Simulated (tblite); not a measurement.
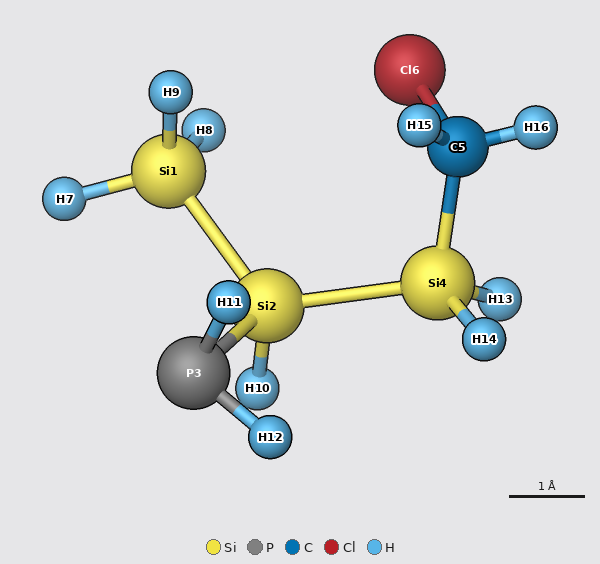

*The structure as given in the input (ball-and-stick view, seen at a tilt; atoms are numbered from 1 in the order of the input).*

Bond lengths as drawn: C–Cl 1.79 Å, C–H 1.09 Å, C–Si 1.92 Å, H–P 1.38 Å, H–Si 1.46 to 1.48 Å, P–Si 2.26 Å and Si–Si 2.34 to 2.35 Å.

# Frequency calculation, with input and output: CH10ClPSi3

The run: frequency calculation of CH10ClPSi3. Method and program: GFN2-xTB harmonic vibrations, gas phase (tblite 0.8.0).

It belongs to a series of runs on one base structure; here: H on Si replaced by CH2Cl.

Input file
```
{"job": {"kind": "ir", "xc": "GFN2-xTB", "basis": "xTB"}, "charge": 0, "multiplicity": 1}
Si    -1.541742     1.871994     0.127077
Si    -1.026241    -0.295785    -0.587961
P     -2.139805    -1.701142     0.788287
Si     1.216819    -0.934875    -0.832529
C      2.262227     0.149965     0.357166
Cl     1.985373     1.869260    -0.050192
H     -2.986779     2.100246     0.216240
H     -0.997593     2.854733    -0.807325
H     -0.990686     2.141294     1.457293
H     -1.687855    -0.592774    -1.878007
H     -1.241543    -1.585322     1.832900
H     -1.530872    -2.851645     0.327879
H      1.782619    -0.707829    -2.166323
H      1.568141    -2.317574    -0.462383
H      1.989702     0.031888     1.403507
H      3.330636    -0.023490     0.262960
```

The first line tells a small driver script what to run in tblite; the rest is the geometry in Å.

Machine: 1 CPU thread, shared host.

Launched with:
```bash
OMP_NUM_THREADS=1 python <driver script> task.json out
```

The program's output
```
mode    cm-1     km/mol
  1     -12.7      1.15
  2      58.8      2.68
  3      78.5      1.67
  4      90.5      1.63
  5      94.1      0.86
  6     107.3     12.44
  7     141.7      4.79
  8     144.5      1.35
  9     211.2      0.86
 10     336.3     14.67
 11     373.9      7.30
 12     417.8     20.39
 13     436.2     21.57
 14     464.2      9.33
 15     485.4      1.72
 16     549.9     35.68
 17     562.2    242.44
 18     583.3    155.86
 19     617.0    101.46
 20     663.8     68.13
 21     685.4    103.00
 22     721.8    137.05
 23     738.1    150.57
 24     750.6     52.10
 25     773.9    528.50
 26     789.7    243.33
 27     795.2     54.72
 28     820.1    109.67
 29    1090.1      9.13
 30    1159.6     12.01
 31    1185.3      1.58
 32    1440.8      7.66
 33    2088.7    220.22
 34    2162.1    282.26
 35    2224.8    135.86
 36    2233.1    369.35
 37    2240.8    173.74
 38    2272.3    277.44
 39    2300.6    147.06
 40    2394.6    134.92
 41    2990.8     10.64
 42    3005.2      3.40
```

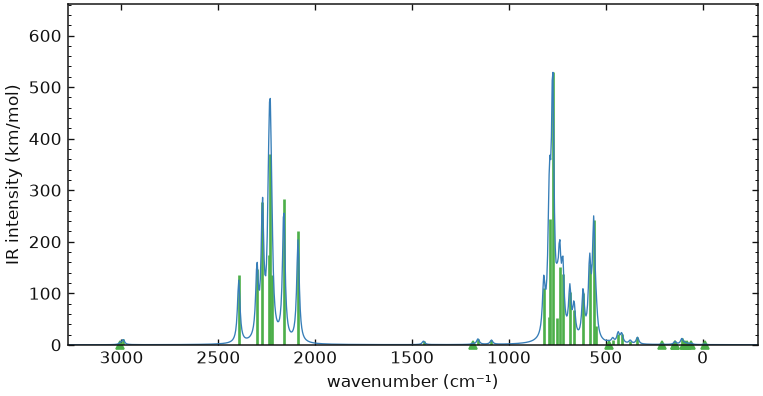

*Harmonic infrared spectrum, unscaled: sticks (degenerate modes added up, dark ones marked on the axis) with a Lorentzian envelope of 16 cm⁻¹ full width, scaled to the tallest stick; imaginary modes are drawn at negative wavenumbers.*

42 modes from 13i to 3005 cm⁻¹, 1 imaginary beyond 8i (13i cm⁻¹): not a clean minimum; so soft a mode can be a shallow saddle, an incomplete relaxation or noise of the force constants. The strongest line is at 774 cm⁻¹ (528 km/mol).

Summary

| quantity | value |
| --- | --- |
| outcome | converged |
| total energy | −529.5775 eV |
| zero-point energy | 59.0130 kcal/mol |
| wall time | 0.86 s |
| peak memory | 0.18 GiB |

Hardware used: one thread of Arm Neoverse V1. The machine was shared with other jobs.
